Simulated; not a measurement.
**HfC: single-point calculation**

The run: single-point calculation of HfC (Fm-3m, 2 atoms in the cell). Method and program: DFT, PBE, PAW with the program's default frozen-core files, scalar-relativistic, no spin polarisation.

Its volume is 0.62 times that of the source entry. It belongs to a series of runs on one base structure; here: volume scaled by 0.62, to set the pressure. Figures and captions count atoms from 1; the log counts them from 0 in places.

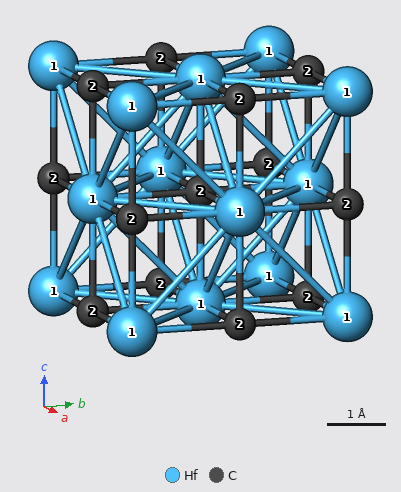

*The structure (ball-and-stick view of the cell 4 times as large as that of the calculation, set on its symmetry axes, seen slightly off an axis; atoms are numbered from 1 in the order of the input).*

Near neighbours in the crystal (not all of them lie inside the picture): Hf has 6 C at 1.98 Å and 12 Hf at 2.80 Å; C has 6 Hf at 1.98 Å.

## Results in brief

```csv
quantity,value
outcome,converged
space group (tolerance 0.01 Å),Fm-3m (225)
electrons treated,30
free energy,−15968.4481 eV
Fermi energy,33.374 eV
pressure,281.74 GPa
largest force (length of the vector),under 0.001 eV/Å
hardware,"1 thread of Intel Xeon (Sapphire Rapids), 64 GiB of memory available, shared host"
wall time,3.7 s
peak memory,0.39 GiB
```

## Notes

Spin–orbit coupling is left out, which matters for Hf. The cell is under a pressure of 282 GPa at this level, so it is not at its equilibrium volume.

## Input
```yaml
crystal:
  lattice:
    - [0.0, 1.9830590233, 1.9830590233]
    - [1.9830590233, 0.0, 1.9830590233]
    - [1.9830590233, 1.9830590233, 0.0]
  atoms:
    - { symbol: Hf, position: [0.0, 0.0, 0.0] }
    - { symbol: C, position: [0.5, 0.5, 0.5] }
kpoints:
  mp_grid: { grid: [18, 18, 18] }
scf:
  occupations: { method: fermi_dirac, width: 0.05 }
hamiltonian:
  xc: pbe
  pseudopotentials: { kind: paw }
output:
  forces: true
  stress: true
  eigenvalues: true
  write_density: true
  write_potential: true
  elf: true
  volumetric_format: npy
```

Launch command:
```bash
dft run input.yaml --threads 1 --pin off --max-ram 3584MiB --backend cpu --events-out ev --progress --plain --runs-dir out
```

## What the program printed
```
Engine: dft, x86_64-unknown-linux-gnu
Pseudopotentials: kind: paw
Pseudopotential: Hf, paw, valence charge 26, recommended cutoff 420 eV (normal), Hf.paw
Pseudopotential: C, paw, valence charge 4, recommended cutoff 420 eV (normal), C.paw
Functional definition: PBE
  parameter kappa = 0.804
  parameter beta = 0.06672455060314922
  exchange = pbe_x(kappa = kappa, mu = beta*pi^2/3)
  correlation = pbe_c(beta = beta)
Crystal: 2 atoms, lattice volume = 15.597 Å³
Basis set: ecut = 420 eV, 307 PW (Γ), exchange–correlation on 40×40×40 points (8 copies of the dense FFT grid, shifted against one another)
Bands: 19, of which v1, the nominal top of the filled ones, is band 15 counted from 1 (14 counted from 0)
Symmetry: 48 space group operations
Space group: Fm-3m (ITA 225), of the structure as read, at distance tolerance 2.5e-5 Å
k-points: 195 of 5832
Non-local potential: Hf, projectors of the file, l = 0: 3, l = 1: 2, l = 2: 2, l = 3: 3
Non-local potential: C, projectors of the file, l = 0: 2, l = 1: 2, l = 2: 1
PAW form: soft (Blöchl's): semilocal exchange-correlation on the pseudo side does not see the compensation charge
PAW one-centre angular grid: Hf, 590 points (default); XC on 64 Gauss nodes
PAW one-centre angular grid: C, 110 points (default); XC on 64 Gauss nodes
Initial density: superposition of atomic densities (neutral atoms: chi_scale 0, normalization atom), corrected by the library's trained network
Initial wavefunctions: pseudopotential atomic-orbital guess
Functional: x = pbe(κ = 0.804, μ = 0.2195149727645171), c = pbe(β = 0.06672455060314922)
SCF iter   1: F=—  HF=-15968.440690 eV  |F-HF|=—  |Δ(HF+E_count)|=         —  Δρ=1.33e-2  dr2=1.56e-2  ethr=1.77e-3  ⟨swp⟩=5.5  Hψ=17515  notcnv=0
preconditioner: auto → none  [metal: Δε(μ)=0.011 eV  Ē_g=20.145 eV  σ=0.050 eV  W_gap=0.06  n_scr=8 (ndim 8)  ℏωp=49.8 eV  f_vac=0.000  D(μ)=0.25/eV (n_scr^D=0)  sad-step TF]
SCF iter   2: F=—  HF=-15968.446070 eV  |F-HF|=—  |Δ(HF+E_count)|=   5.38e-3  Δρ=8.82e-3  dr2=8.29e-3  ethr=5.20e-5  ⟨swp⟩=2.1  Hψ=6990  notcnv=0
SCF iter   3: F=—  HF=-15968.448155 eV  |F-HF|=—  |Δ(HF+E_count)|=   2.09e-3  Δρ=2.01e-3  dr2=3.14e-4  ethr=2.76e-5  ⟨swp⟩=2.0  Hψ=7394  notcnv=0
SCF iter   4: F=—  HF=-15968.448102 eV  |F-HF|=—  |Δ(HF+E_count)|=   5.33e-5  Δρ=4.98e-4  dr2=1.60e-5  ethr=1.05e-6  ⟨swp⟩=2.7  Hψ=8544  notcnv=0
SCF iter   5: F=—  HF=-15968.448118 eV  |F-HF|=—  |Δ(HF+E_count)|=   1.63e-5  Δρ=9.19e-5  dr2=3.62e-7  ethr=5.32e-8  ⟨swp⟩=2.0  Hψ=6694  notcnv=0
SCF iter   6: F=-15968.448119 eV  HF=-15968.448119 eV  |F-HF|=8.92e-8  |Δ(HF+E_count)|=   1.28e-6  Δρ=2.86e-5  dr2=3.47e-8  ethr=3.33e-10  ⟨swp⟩=10.7  Hψ=30312  notcnv=0
SCF 1 converged in 6 iterations: F = -15968.448119 eV  dr2 = 3.47e-8
  Residual-converged pass: ⟨swp⟩=1.0  Hψ=4491  notcnv=0  max |occ|·‖R‖ = 7.1e-9 eV (tolerance 1.0e-8 eV)  dr2=3.47e-8  dr2_onsite=3.64e-8  max |Δocc| = 8.4e-11
  greatest PAW one-centre occupation: 0.998 electrons in one spin orbital (limit 2), on the Hf atom at site 0 (counted from 0), in its partial waves of l = 0
SCF converged after 6 iterations
Free energy (F): -15968.448119 eV
Harris-Foulkes:  -15968.448119 eV  (|F-HF|=8.92e-8)
Internal energy: -15968.446325 eV  (E = F + TS)
E sigma→0 (E₀):  -15968.447222 eV
Entropy (-TS):   -0.001795 eV (-0.897 meV/atom)
Fermi energy:    33.374414 eV
--- Per-component energies (eV) ---
  E_band       = 522.953334
  E_kinetic    = 563.203621
  E_local      = -3623.838962  (includes V_loc(G=0)·N_el)
  E_nonlocal   = -1207.726790
  E_hartree    = 1876.004708
  E_xc         = -364.612220
  E_vxc        = -347.510871  (∫ρ·V_xc dr)
  E_paw        = -7040.455580  (= ΣΔE_a)
  E_vpaw       = 1386.804236  (= ΣTr[D̂ρ^β])
  E_aug_tail   = 0.000007  (compensation charges beyond the density's cutoff)
  E_ewald      = -6171.021109
  E_smearing   = -0.001795  (= −TS)
  E_closure    = 0.000000  (closes the sum)
  Σ components = -15968.448119   (vs F -15968.448119, Δ=0.00e0)
--- Forces (eV/Å), atoms counted from 1 ---
  atom   1  Hf    -0.00000000    -0.00000000     0.00000000
  atom   2  C      0.00000000    -0.00000000     0.00000000
  max |Σ_I F_I| component: 4.34e-30 eV/Å
--- Stress (GPa, compression-positive) ---
      281.738888      -0.000000      -0.000000
        0.000000     281.738888      -0.000000
       -0.000000       0.000000     281.738888
  P = ⅓ Tr σ = 281.7389 GPa (2817.389 kbar)
--- Band table (eV; the first three rows and the last of 195) ---
  k-point 0: bands = ["-26.8348", "5.2730", "5.2730", "5.2730", "18.6352", "23.3513", "23.3513", "23.3513", "23.4823", "23.8251", "23.8251", "23.8251", "34.0544", "34.0544", "34.0544", "34.6769", "34.6769", "34.6769", "37.7038"]
  k-point 1: bands = ["-26.8245", "5.1477", "5.2650", "5.2650", "18.8152", "23.3482", "23.3581", "23.3581", "23.4866", "23.8169", "23.8169", "23.8253", "33.2624", "33.6531", "33.6531", "34.5946", "34.5946", "35.2899", "38.4602"]
  k-point 2: bands = ["-26.7947", "4.8018", "5.2421", "5.2421", "19.3201", "23.3398", "23.3785", "23.3785", "23.4996", "23.7942", "23.7942", "23.8262", "32.1464", "32.5758", "32.5758", "34.9308", "34.9308", "35.9350", "40.0153"]
  k-point 194: bands = ["-26.3621", "3.1157", "3.4112", "4.0501", "21.6296", "23.4666", "23.5876", "23.5992", "23.6767", "23.6822", "23.7632", "23.9479", "28.9215", "30.1777", "30.7664", "37.4405", "39.0651", "44.1248", "45.4560"]
```

## File v_z.tsv
```
# z_ang	v_es[eV]	v_tot[eV]
# format = dft-planar-average/11
# xc	pbe
# density_cutoff_ev	1680
# datasets	Hf=:simpson_from_first_knot:soft	C=:simpson_from_first_knot:soft
# lattice	0.000000000	1.983059023	1.983059023
# lattice	1.983059023	0.000000000	1.983059023
# lattice	1.983059023	1.983059023	0.000000000
# sites	2
# site	72	0.000000000	0.000000000	0.000000000
# site	6	1.983059023	1.983059023	1.983059023
0.000000	1.646632e1	-6.680653e-1
0.140223	1.659784e1	-3.861581e-1
0.280447	1.700634e1	4.304671e-1
0.420670	1.771130e1	1.688886e0
0.560894	1.865522e1	3.185017e0
0.701117	1.951671e1	4.498549e0
0.841341	2.000149e1	5.343675e0
0.981564	2.008434e1	5.720036e0
1.121788	1.982780e1	5.661038e0
1.262011	1.940828e1	5.333634e0
1.402234	1.919851e1	5.147147e0
1.542458	1.940828e1	5.333634e0
1.682681	1.982780e1	5.661038e0
1.822905	2.008434e1	5.720036e0
1.963128	2.000149e1	5.343675e0
2.103352	1.951671e1	4.498549e0
2.243575	1.865522e1	3.185017e0
2.383799	1.771130e1	1.688886e0
2.524022	1.700634e1	4.304671e-1
2.664246	1.659784e1	-3.861581e-1
```

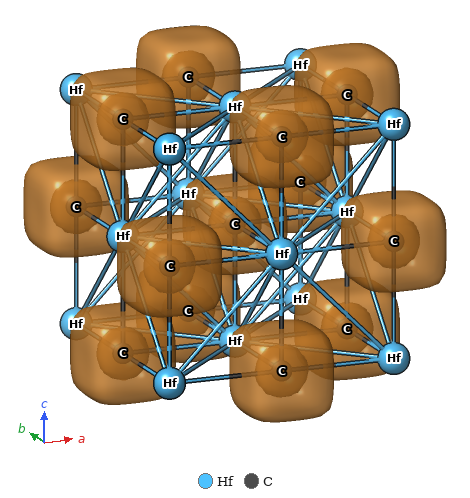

*Isosurface of the electron localisation function at 0.6 (orange), seen slightly off an axis. Core shells and regions of very low density are left out. Sticks mark near contacts. The outline is the cell set on symmetry axes.*

Profiles from the grid: Hf–C (1.98 Å): the ELF peaks at about 0.70 in the valence shell of C, 0.6 Å from its nucleus, and drops to about 0.25 between the two atoms; no shared pair; the contact is polar. Hf–Hf (2.80 Å): the ELF is about 0.15 at the midpoint (no localised pair between them). In a PAW calculation such maps are meaningful between the atoms, not at the nuclei.

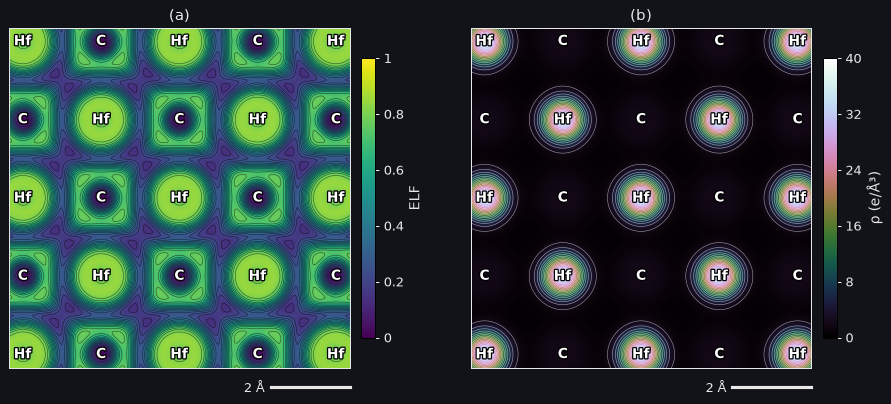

*(a) ELF; (b) valence pseudo-density on the (001) plane of the conventional cell.*

Hf–C (1.98 Å): ρ is about 1.1 e/Å³ halfway, with its minimum of 0.95 e/Å³ about 1.1 Å from Hf; the ELF peaks at about 0.70 in the valence shell of C, 0.6 Å from its nucleus, and drops to about 0.25 between the two atoms; a polar contact without a shared pair, in a metal. Hf–Hf (2.80 Å): ρ at the midpoint is about 0.36 e/Å³; the ELF is about 0.15 at the midpoint; no shared electron pair. Away from the nuclei the density in this plane falls to 0.36 e/Å³ at its lowest. The strong features right at Hf lie inside the PAW spheres (semicore, d or f shells) and say nothing about bonding.
